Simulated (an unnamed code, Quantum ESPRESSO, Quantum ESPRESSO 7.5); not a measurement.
**Band line-up of the GaP/ZnS(110) superlattice, 5 + 5 layers, a = 5.37 Å**

Wanted: the band alignment of the GaP/ZnS(110) superlattice, 5 + 5 layers, a = 5.37 Å.

Main program and level: Quantum ESPRESSO 7.5; plane-wave DFT, LDA, GBRV ultrasoft pseudopotentials (cross-check by the unnamed code with PAW datasets).

## 1. Starting point

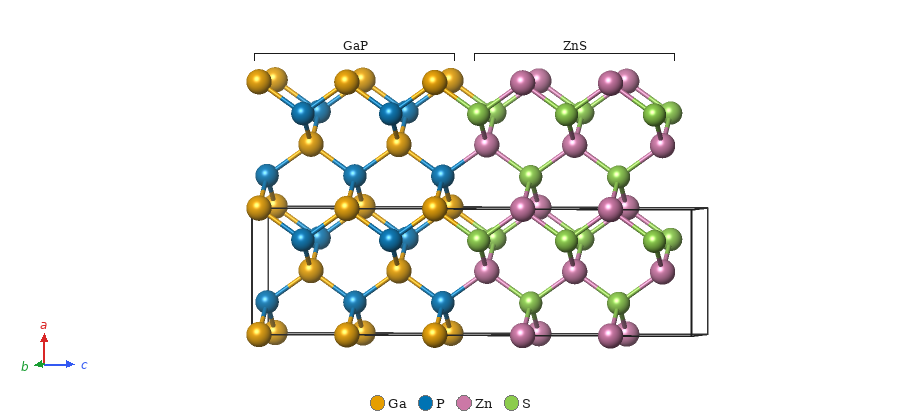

The starting structure, seen from the side, with the c axis across the page (gallium orange, phosphorus blue, zinc pink, sulfur green). 2×1×1 cells are drawn. Some periodic images of atoms are drawn too.

The cell holds 20 atoms: 5 Ga, 5 P, 5 Zn and 5 S. Cell: a = 5.370 Å, b = 3.797 Å, c = 18.986 Å, α = 90.0°, β = 90.0°, γ = 90.0°. Regions: GaP, 10 atoms (5 Ga and 5 P); ZnS, 10 atoms (5 Zn and 5 S). The structure's axis is c.

## 2. The superlattice in the unnamed code, atoms held

The atoms stay on the ideal cubic sites, so that each half of the superlattice is the very crystal whose bulk edges are computed below.

input.yaml

```yaml
crystal:
  lattice:
    - [5.37, 0.0, 0.0]
    - [0.0, 3.797163415, 0.0]
    - [0.0, 0.0, 18.9858170749]
  atoms:
    - { symbol: Ga, position: [0.0, 0.0, 0.0] }
    - { symbol: P, position: [0.25, 0.5, 0.0] }
    - { symbol: Ga, position: [0.5, 0.5, 0.1] }
    - { symbol: P, position: [0.75, 0.0, 0.1] }
    - { symbol: Ga, position: [0.0, 0.0, 0.2] }
    - { symbol: P, position: [0.25, 0.5, 0.2] }
    - { symbol: Ga, position: [0.5, 0.5, 0.3] }
    - { symbol: P, position: [0.75, 0.0, 0.3] }
    - { symbol: Ga, position: [0.0, 0.0, 0.4] }
    - { symbol: P, position: [0.25, 0.5, 0.4] }
    - { symbol: Zn, position: [0.5, 0.5, 0.5] }
    - { symbol: S, position: [0.75, 0.0, 0.5] }
    - { symbol: Zn, position: [0.0, 0.0, 0.6] }
    - { symbol: S, position: [0.25, 0.5, 0.6] }
    - { symbol: Zn, position: [0.5, 0.5, 0.7] }
    - { symbol: S, position: [0.75, 0.0, 0.7] }
    - { symbol: Zn, position: [0.0, 0.0, 0.8] }
    - { symbol: S, position: [0.25, 0.5, 0.8] }
    - { symbol: Zn, position: [0.5, 0.5, 0.9] }
    - { symbol: S, position: [0.75, 0.0, 0.9] }
kpoints:
  mp_grid: { grid: [6, 8, 1] }
hamiltonian:
  xc: lda
scf:
  occupations: { method: fermi_dirac, width: 0.02 }
  convergence: { dr2_threshold: 1.0e-08 }
output:
  eigenvalues: true
  write_potential: true
  write_density: true
  volumetric_format: npy
checkpoint:
  write: relax.run
  compress: false
  write_wavefunctions: false
```

The run is started by

```sh
dft run input.yaml --threads 4 --pin off --max-ram 8192MiB --backend cpu --events-out ev --progress --plain --runs-dir out
```

Numbers of over 12 decimals in the logs are rounded to 6 here.

Log:

```text
Engine: dft, aarch64-unknown-linux-gnu
Pseudopotentials: kind: paw
Pseudopotential: Ga, paw, valence charge 13, recommended cutoff 420 eV (normal), Ga.paw
Pseudopotential: P, paw, valence charge 5, recommended cutoff 420 eV (normal), P.paw
Pseudopotential: Zn, paw, valence charge 12, recommended cutoff 420 eV (normal), Zn.paw
Pseudopotential: S, paw, valence charge 6, recommended cutoff 420 eV (normal), S.paw
Functional definition: SPW92
  exchange = slater_x
  correlation = pw_c
Crystal: 20 atoms, lattice volume = 387.135 Å³
Basis set: ecut = 420 eV, 7551 PW (Γ)
Bands: 110, of which v1, the nominal top of the filled ones, is band 90 counted from 1 (89 counted from 0)
Symmetry: 4 space group operations
Space group: Pmm2 (ITA 25), of the structure as read, at distance tolerance 7.3e-5 Å
k-points: 20 of 48 (time reversal used)
Non-local potential: Ga, projectors of the file, l = 0: 2, l = 1: 2, l = 2: 3, l = 3: 1
Non-local potential: P, projectors of the file, l = 0: 2, l = 1: 2, l = 2: 2
Non-local potential: Zn, projectors of the file, l = 0: 2, l = 1: 2, l = 2: 3, l = 3: 1
Non-local potential: S, projectors of the file, l = 0: 2, l = 1: 2, l = 2: 2
PAW form: soft (Blöchl's): semilocal exchange-correlation on the pseudo side does not see the compensation charge
PAW frozen core: Ga, regenerated for the run's functional, and the local potential with it (the file was generated under x = pbe(κ = 0.804, μ = 0.219515), c = pbe(β = 0.066725))
PAW frozen core: P, regenerated for the run's functional, and the local potential with it (the file was generated under x = pbe(κ = 0.804, μ = 0.219515), c = pbe(β = 0.066725))
PAW frozen core: Zn, regenerated for the run's functional, and the local potential with it (the file was generated under x = pbe(κ = 0.804, μ = 0.219515), c = pbe(β = 0.066725))
PAW frozen core: S, regenerated for the run's functional, and the local potential with it (the file was generated under x = pbe(κ = 0.804, μ = 0.219515), c = pbe(β = 0.066725))
PAW one-centre angular grid: Ga, 590 points (default); XC on 64 Gauss nodes
PAW one-centre angular grid: P, 110 points (default); XC on 64 Gauss nodes
PAW one-centre angular grid: Zn, 590 points (default); XC on 64 Gauss nodes
PAW one-centre angular grid: S, 110 points (default); XC on 64 Gauss nodes
Initial density: superposition of atomic densities (neutral atoms: chi_scale 0, normalization atom), corrected by the library's trained network
Initial wavefunctions: pseudopotential atomic-orbital guess
Functional: x = slater, c = lda
SCF iter   1: F=—  HF=-42755.709092 eV  |F-HF|=—  |Δ(HF+E_count)|=         —  Δρ=6.96e-3  dr2=2.20e-1  ethr=1.77e-3  ⟨swp⟩=8.7  Hψ=9805  notcnv=0  defer=36
preconditioner: auto → Resta (q_TF=auto, 2.401 Å⁻¹)  ε∞=5.2  [insulator: Δε(μ)=1.219 eV  Ē_g=12.337 eV  σ=0.020 eV  W_gap=1.00  n_scr=96 (ndim 8)  ℏωp=25.3 eV  f_vac=0.015  D(μ)=0.00/eV (n_scr^D=0)  ε∞_Penn≈5.2]
SCF iter   2: F=—  HF=-42755.658111 eV  |F-HF|=—  |Δ(HF+E_count)|=   5.10e-2  Δρ=3.22e-3  dr2=4.16e-2  ethr=1.22e-4  ⟨swp⟩=2.5  Hψ=3327  notcnv=0  defer=274
SCF iter   3: F=—  HF=-42755.648411 eV  |F-HF|=—  |Δ(HF+E_count)|=   9.70e-3  Δρ=1.56e-3  dr2=5.25e-3  ethr=2.31e-5  ⟨swp⟩=2.9  Hψ=3371  notcnv=0  defer=274
SCF iter   4: F=—  HF=-42755.646157 eV  |F-HF|=—  |Δ(HF+E_count)|=   2.25e-3  Δρ=4.69e-4  dr2=6.84e-4  ethr=2.92e-6  ⟨swp⟩=2.0  Hψ=3129  notcnv=0  defer=274
SCF iter   5: F=—  HF=-42755.646004 eV  |F-HF|=—  |Δ(HF+E_count)|=   1.54e-4  Δρ=1.49e-4  dr2=9.74e-5  ethr=3.80e-7  ⟨swp⟩=2.0  Hψ=3021  notcnv=0  defer=274
SCF iter   6: F=—  HF=-42755.646016 eV  |F-HF|=—  |Δ(HF+E_count)|=   1.25e-5  Δρ=6.61e-5  dr2=1.70e-5  ethr=5.41e-8  ⟨swp⟩=2.0  Hψ=3722  notcnv=0  defer=274
SCF iter   7: F=—  HF=-42755.646017 eV  |F-HF|=—  |Δ(HF+E_count)|=   8.55e-7  Δρ=2.71e-5  dr2=2.56e-6  ethr=9.43e-9  ⟨swp⟩=2.0  Hψ=3726  notcnv=0  defer=274
SCF iter   8: F=—  HF=-42755.645799 eV  |F-HF|=—  |Δ(HF+E_count)|=   2.18e-4  Δρ=1.10e-5  dr2=3.27e-7  ethr=1.42e-9  ⟨swp⟩=2.0  Hψ=3824  notcnv=0  defer=274
SCF iter   9: F=—  HF=-42755.645799 eV  |F-HF|=—  |Δ(HF+E_count)|=   9.69e-8  Δρ=3.94e-6  dr2=4.41e-8  ethr=1.81e-10  ⟨swp⟩=2.0  Hψ=3569  notcnv=0  defer=274
SCF iter  10: F=-42755.645799 eV  HF=-42755.645799 eV  |F-HF|=3.08e-9  |Δ(HF+E_count)|=   8.96e-9  Δρ=1.52e-6  dr2=8.29e-9  ethr=5.56e-12  ⟨swp⟩=11.6  Hψ=9745  notcnv=0
SCF 1 converged in 10 iterations: F = -42755.645799 eV  dr2 = 8.29e-9
  greatest PAW one-centre occupation: 0.995 electrons in one spin orbital (limit 2), on the Ga atom at site 0 (counted from 0), in its partial waves of l = 2
SCF converged after 10 iterations
Free energy (F): -42755.645799 eV
Harris-Foulkes:  -42755.645799 eV  (|F-HF|=3.08e-9)
Internal energy: -42755.645799 eV  (E = F + TS)
E sigma→0 (E₀):  -42755.645799 eV
Fermi energy:    7.691306 eV
--- Per-component energies (eV) ---
  E_band       = -274.825330
  E_kinetic    = 2135.818228
  E_local      = -21046.443371  (includes V_loc(G=0)·N_el)
  E_nonlocal   = 5540.365743
  E_hartree    = 9265.736796
  E_xc         = -1814.012177
  E_vxc        = -1310.416673  (∫ρ·V_xc dr)
  E_paw        = -23888.327967  (= ΣΔE_a)
  E_vpaw       = -4125.619067  (= ΣTr[D̂ρ^β])
  E_aug_tail   = -0.002388  (compensation charges beyond the density's cutoff)
  E_ewald      = -12966.561516
  E_core_change = 17.780851  (= ΣΔE_core)
  E_smearing   = -0.000000  (= −TS)
  E_closure    = 0.000000  (closes the sum)
  Σ components = -42755.645799   (vs F -42755.645799, Δ=0.00e0)
--- Band table (eV; the first three rows and the last of 20) ---
  k-point 0: bands = [... 86 lower, 6.6944, 6.7013, 6.7772, 7.0008, 8.3818, 8.7270, 9.0569, 9.2179, ... 16 higher]
  k-point 1: bands = [... 86 lower, 5.9697, 6.0022, 6.4789, 6.6872, 8.8802, 9.2409, 9.8548, 10.0428, ... 16 higher]
  k-point 2: bands = [... 86 lower, 5.3349, 5.3400, 5.6956, 6.5129, 9.2485, 9.2962, 9.4591, 9.8036, ... 16 higher]
  k-point 19: bands = [... 86 lower, 5.3376, 5.6062, 5.8081, 5.9798, 8.6419, 9.1509, 9.9791, 10.2294, ... 16 higher]
```

Elapsed: 41 s, on 4 threads of Arm Neoverse V1, shared host; peak memory 1.5 GiB.

Read from the output:

* free energy: -42755.6458 eV
* Fermi energy: 7.691 eV
* gap by band count: 1.381 eV
* symmetry operations: 4

## 3. Self-consistent run of bulk GaP

Each bulk is run alone at the common lattice constant, to place its band edges against its own mean potential.

Level of this step: plane-wave DFT, LDA, GBRV ultrasoft pseudopotentials (Quantum ESPRESSO 7.5).

System of this step: GaP, zinc blende at a = 5.37 Å. It takes space group F-43m (No. 216, cubic). Conventional cell: a = 5.370 Å, b = 5.370 Å, c = 5.370 Å, α = 90.00°, β = 90.00°, γ = 90.00°. Nearest to Ga lie 4 P at 2.33 Å. Nearest to P lie 4 Ga at 2.33 Å. Farther neighbours are not listed.

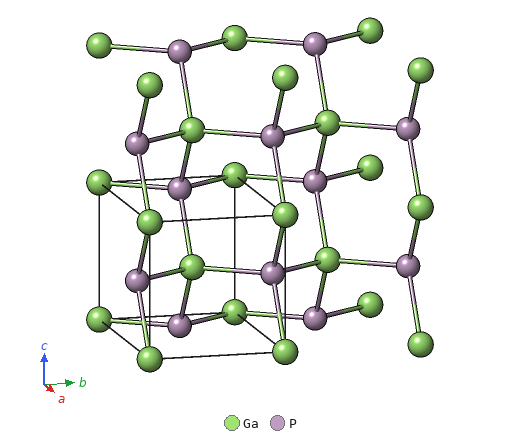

The cell of this step (gallium green, phosphorus pink). 1×2×2 cells are drawn. Some periodic images of atoms are drawn too.

a.in

```
&control
  prefix = 'a'
  outdir = './out'
  pseudo_dir = './pseudo'
  calculation = 'scf'
  tprnfor = .true.
/
&system
  ibrav = 0
  nat = 4
  ntyp = 2
  ecutwfc = 40
  ecutrho = 200
  occupations = 'smearing'
  smearing = 'fd'
  degauss = 0.002
/
&electrons
  conv_thr = 1e-07
  mixing_beta = 0.5
  electron_maxstep = 120
/
ATOMIC_SPECIES
  Ga  69.7230  ga_lda_v1.4.uspp.F.UPF
  P   30.9738  p_lda_v1.5.uspp.F.UPF
CELL_PARAMETERS angstrom
  5.37000000000000 0.00000000000000 0.00000000000000
  0.00000000000000 3.79716341497176 0.00000000000000
  0.00000000000000 0.00000000000000 3.79716341497176
ATOMIC_POSITIONS crystal
  Ga  0.000000000000 0.000000000000 0.000000000000
  P   0.250000000000 0.500000000000 0.000000000000
  Ga  0.500000000000 0.500000000000 0.500000000000
  P   0.750000000000 0.000000000000 0.500000000000
K_POINTS automatic
  6 8 8 0 0 0
```

The run is started by

```sh
OMP_NUM_THREADS=1 mpirun -n 4 pw.x -nk 4 -in a.in > a.out
```

Log:

```text
Program PWSCF v.7.5 starts
[citation notice left out]

     Parallel version (MPI & OpenMP), running on       4 processor cores
     Number of MPI processes:                 4
     Threads/MPI process:                     1

     MPI processes distributed on     1 nodes
[...]
Current dimensions of program PWSCF are:
     Max number of different atomic species (ntypx) = 10
     Max number of k-points (npk) =  40000
     Max angular momentum in pseudopotentials (lmaxx) =  4
     Found identity + ( -0.5000 -0.5000 -0.5000) symmetry
     This is a supercell, fractional translations are disabled
     Message from routine setup:
     using ibrav=0 with symmetry is DISCOURAGED, use correct ibrav instead

     K-points division:     npool     =       4
     Subspace diagonalization in iterative solution of the eigenvalue problem:
     a serial algorithm will be used

     G-vector sticks info
     --------------------
     sticks:   dense  smooth     PW     G-vecs:    dense   smooth      PW
     Sum        1157     929    279                24905    17825    2995

     Using Slab Decomposition

     bravais-lattice index     =            0
     lattice parameter (alat)  =      10.1478  a.u.
     unit-cell volume          =     522.5038 (a.u.)^3
     number of atoms/cell      =            4
     number of atomic types    =            2
     number of electrons       =        48.00
     number of Kohn-Sham states=           29
     kinetic-energy cutoff     =      40.0000  Ry
     charge density cutoff     =     200.0000  Ry
     scf convergence threshold =      1.0E-07
     mixing beta               =       0.5000
     number of iterations used =            8  plain     mixing
     Exchange-correlation=  SLA  PZ   NOGX NOGC
                           (   1   1   0   0   0   0   0)

     celldm(1)=  10.147829  celldm(2)=   0.000000  celldm(3)=   0.000000
     celldm(4)=   0.000000  celldm(5)=   0.000000  celldm(6)=   0.000000

     crystal axes: (cart. coord. in units of alat)
               a(1) = (   1.000000   0.000000   0.000000 )
               a(2) = (   0.000000   0.707107   0.000000 )
               a(3) = (   0.000000   0.000000   0.707107 )

     reciprocal axes: (cart. coord. in units 2 pi/alat)
               b(1) = (  1.000000  0.000000  0.000000 )
               b(2) = (  0.000000  1.414214  0.000000 )
               b(3) = (  0.000000  0.000000  1.414214 )

     PseudoPot. # 1 for Ga read from file:
     ./pseudo/ga_lda_v1.4.uspp.F.UPF
     Pseudo is Ultrasoft + core correction, Zval = 19.0
     Generated by new atomic code, or converted to UPF format
     Using radial grid of  871 points,  6 beta functions with:
                l(1) =   0
                l(2) =   0
                l(3) =   1
                l(4) =   1
                l(5) =   2
                l(6) =   2
     Q(r) pseudized with  8 coefficients,  rinner =    1.250   1.250   1.250
                                                       1.250   1.250

     PseudoPot. # 2 for P  read from file:
     ./pseudo/p_lda_v1.5.uspp.F.UPF
     Pseudo is Ultrasoft + core correction, Zval =  5.0
     Generated by new atomic code, or converted to UPF format
     Using radial grid of  903 points,  6 beta functions with:
                l(1) =   0
                l(2) =   0
                l(3) =   1
                l(4) =   1
                l(5) =   2
                l(6) =   2
     Q(r) pseudized with  8 coefficients,  rinner =    1.300   1.300   1.300
                                                       1.300   1.300

     atomic species   valence    mass     pseudopotential
     Ga               19.00    69.72300     Ga( 1.00)
     P                 5.00    30.97380     P ( 1.00)

      8 Sym. Ops. (no inversion) found

   Cartesian axes

     site n.     atom                  positions (alat units)
         1        Ga     tau(   1) = (   0.0000000   0.0000000   0.0000000  )
         2        P      tau(   2) = (   0.2500000   0.3535534   0.0000000  )
         3        Ga     tau(   3) = (   0.5000000   0.3535534   0.3535534  )
         4        P      tau(   4) = (   0.7500000   0.0000000   0.3535534  )

     number of k points=    60  Fermi-Dirac smearing, width (Ry)=  0.0020
                       cart. coord. in units 2pi/alat
        k(    1) = (   0.0000000   0.0000000   0.0000000), wk =   0.0052083
        k(    2) = (   0.0000000   0.0000000   0.1767767), wk =   0.0208333
        k(    3) = (   0.0000000   0.0000000   0.3535534), wk =   0.0208333
        k(    4) = (   0.0000000   0.0000000   0.5303301), wk =   0.0208333
        k(    5) = (   0.0000000   0.0000000  -0.7071068), wk =   0.0104167
        k(    6) = (   0.0000000   0.1767767   0.1767767), wk =   0.0208333
        k(    7) = (   0.0000000   0.1767767   0.3535534), wk =   0.0416667
        k(    8) = (   0.0000000   0.1767767   0.5303301), wk =   0.0416667
        k(    9) = (   0.0000000   0.1767767  -0.7071068), wk =   0.0208333
        k(   10) = (   0.0000000   0.3535534   0.3535534), wk =   0.0208333
[...]
k(   60) = (  -0.5000000  -0.7071068  -0.7071068), wk =   0.0052083

     Dense  grid:    24905 G-vectors     FFT dimensions: (  45,  36,  36)

     Smooth grid:    17825 G-vectors     FFT dimensions: (  45,  30,  30)

     Check: negative core charge=   -0.000001

     Initial potential from superposition of free atoms

     starting charge      45.9997, renormalised to      48.0000
     Starting wfcs are   32 randomized atomic wfcs

     Self-consistent Calculation

     iteration #  1     ecut=    40.00 Ry     beta= 0.50
     Davidson diagonalization with overlap
     ethr =  1.00E-02,  avg # of iterations =  3.7

     total energy              =    -853.86107836 Ry
     estimated scf accuracy    <      14.31760036 Ry

     iteration #  2     ecut=    40.00 Ry     beta= 0.50
[...]
total energy              =    -860.77288493 Ry
     estimated scf accuracy    <       4.94522343 Ry

     iteration #  3     ecut=    40.00 Ry     beta= 0.50
[...]
total energy              =    -861.13910314 Ry
     estimated scf accuracy    <       0.43225483 Ry

     iteration #  4     ecut=    40.00 Ry     beta= 0.50
[...]
total energy              =    -861.17618382 Ry
     estimated scf accuracy    <       0.03638141 Ry

     iteration #  5     ecut=    40.00 Ry     beta= 0.50
[...]
total energy              =    -861.18622803 Ry
     estimated scf accuracy    <       0.00015135 Ry

     iteration #  6     ecut=    40.00 Ry     beta= 0.50
[...]
c_bands:  1 eigenvalues not converged
     c_bands:  1 eigenvalues not converged
[...]
total energy              =    -861.18651970 Ry
     estimated scf accuracy    <       0.00015728 Ry

     iteration #  7     ecut=    40.00 Ry     beta= 0.50
[...]
total energy              =    -861.18656797 Ry
     estimated scf accuracy    <       0.00000652 Ry

     iteration #  8     ecut=    40.00 Ry     beta= 0.50
[...]
total energy              =    -861.18656515 Ry
     estimated scf accuracy    <       0.00000916 Ry

     iteration #  9     ecut=    40.00 Ry     beta= 0.50
[...]
End of self-consistent calculation

          k = 0.0000 0.0000 0.0000 (  2245 PWs)   bands (ev):

   -85.6637 -85.6635 -85.6635 -85.6631 -85.6626 -85.6626  -6.7390  -6.6052
    -6.6052  -6.6051  -6.5341  -6.5291  -6.5291  -6.4902  -6.4900  -6.4645
    -4.7853  -1.5607   1.0155   5.2178   5.2178   8.0851   8.0854   8.0854
     9.4928   9.7167  10.0578  11.8600  11.8600

          k = 0.0000 0.0000 0.1768 (  2231 PWs)   bands (ev):

   -85.6636 -85.6633 -85.6633 -85.6628 -85.6627 -85.6626  -6.7336  -6.6172
    -6.6020  -6.5999  -6.5390  -6.5318  -6.5258  -6.4911  -6.4892  -6.4678
    -4.6406  -1.5374   1.0728   4.6076   5.3348   6.9249   7.6501   8.0208
     9.7143  10.6882  10.7162  11.9302  11.9938

          k = 0.0000 0.0000 0.3536 (  2256 PWs)   bands (ev):

   -85.6637 -85.6635 -85.6634 -85.6630 -85.6628 -85.6628  -6.7211  -6.6447
    -6.5933  -6.5886  -6.5525  -6.5396  -6.5138  -6.4935  -6.4870  -6.4759
    -4.2211  -1.5944   1.2406   3.8543   5.2284   5.6724   6.6147   7.7964
    10.0813  11.1790  12.3029  12.3883  12.8435

          k = 0.0000 0.0000 0.5303 (  2246 PWs)   bands (ev):

   -85.6636 -85.6635 -85.6633 -85.6629 -85.6629 -85.6625  -6.7076  -6.6725
    -6.5806  -6.5786  -6.5647  -6.5515  -6.4991  -6.4946  -6.4854  -6.4851
    -3.5680  -2.0121   1.6433   3.6989   3.8168   5.4421   6.1862   7.3722
    10.6263  11.4079  13.0069  13.0292  13.9141

          k = 0.0000 0.0000-0.7071 (  2234 PWs)   bands (ev):

   -85.6634 -85.6634 -85.6633 -85.6628 -85.6627 -85.6627  -6.6932  -6.6930
    -6.5721  -6.5719  -6.5662  -6.5656  -6.4922  -6.4917  -6.4889  -6.4883
    -2.7678  -2.7677   2.4719   2.4719   4.4364   4.4364   6.7938   6.7939
    11.1925  11.1926  13.7701  13.7704  13.9090

          k = 0.0000 0.1768 0.1768 (  2248 PWs)   bands (ev):

   -85.6637 -85.6635 -85.6633 -85.6630 -85.6628 -85.6627  -6.7288  -6.6319
    -6.5945  -6.5944  -6.5441  -6.5357  -6.5199  -6.4950  -6.4863  -6.4708
    -4.4981  -1.5053   1.1185   4.6941   4.7587   6.5188   7.3775   7.3778
    10.6760  10.9096  11.0406  11.5897  12.8677

[...]
the Fermi energy is     8.8658 ev

!    total energy              =    -861.18656730 Ry
     estimated scf accuracy    <       0.00000006 Ry
     smearing contrib. (-TS)   =      -0.00000000 Ry
     internal energy E=F+TS    =    -861.18656730 Ry

     The total energy is F=E-TS. E is the sum of the following terms:
     one-electron contribution =    -783.82331517 Ry
     hartree contribution      =     408.94022013 Ry
     xc contribution           =    -107.47869304 Ry
     ewald contribution        =    -378.82477922 Ry

     convergence has been achieved in   9 iterations

     Forces acting on atoms (cartesian axes, Ry/au):

     atom    1 type  1   force =     0.00000000    0.00000000    0.00000000
     atom    2 type  2   force =    -0.00000497    0.00000000    0.00000000
     atom    3 type  1   force =     0.00000000    0.00000000    0.00000000
     atom    4 type  2   force =     0.00000497    0.00000000    0.00000000

     Total force =     0.000007     Total SCF correction =     0.000057
     SCF correction compared to forces is large: reduce conv_thr to get better values

[...]
=------------------------------------------------------------------------------=
   JOB DONE.
=------------------------------------------------------------------------------=
```

Numbers from this step:

```
free energy  : -11717.0402 eV
Fermi energy : 8.866 eV
```

The run needed 9 iterations to bring the estimated error under 1e-07 Ry.

[end of part 1 of 7]

[Logs are printed without paths, hosts, clocks, repeated set-up lines and the standing remarks that a program may print on its own settings, such as how far it seeks lower states.]

[Hosts, paths, dates, database ids (printed as entryN), source tags and the programs' standing remarks are cut or masked in the printed files.]

[Maps of the electrostatic potential energy from the unnamed code leave out the sawtooth potential of an applied field or a dipole correction, so their vacuum need not be flat; planar profiles and work functions include it.]
